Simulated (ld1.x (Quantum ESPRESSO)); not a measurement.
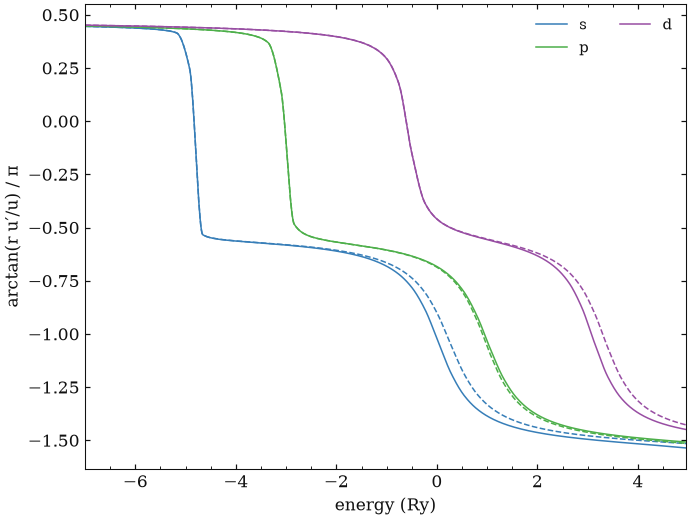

Unwrapped phase arctan(r u′/u) in units of π against energy, all-electron (solid) and pseudo (dashed); the pseudo phase is matched to the all-electron one at the reference energy. Here u = r R(r). A near-vertical step is a level narrower than the spacing of the points behind the curves.

```
Element                 : Mo
Generator               : ld1.x (Quantum ESPRESSO) 7.5
Type                    : norm-conserving RRKJ (Kleinman–Bylander form)
Functional              : LDA (PZ)
Relativity              : scalar-relativistic
Frozen core             : [Ar] 3d10
Valence charge          : 14
Reference configuration : 4s2 4p6 4d5 5s0 5p1
Partial waves           : 4s (bound): rc 1.10 bohr; 4p (bound): rc 1.85 bohr; 4d (bound): rc 2.30 bohr
Local potential         : all-electron potential smoothed inside 2.00 bohr (lloc = -1)
Core correction         : a·sin(br)/r model core inside 0.55 bohr
rho0                    : 0.001
```

Is there a sign of a ghost state?

The plot shows none: the two phases stay within 0.46 rad of each other in all channels drawn. The separate test gives: ghost state below the valence levels: s at -125.5 eV. The bound ghosts lie below the range of the plot.

Over which energies does the pseudo-atom scatter like the all-electron atom (phases within 0.05 rad)?

s: up to about -1.0 Ry; p: up to about 0.7 Ry; d: up to about 2.1 Ry.

Cost: the run behind this took 2.1 s on one thread (processor not recorded).
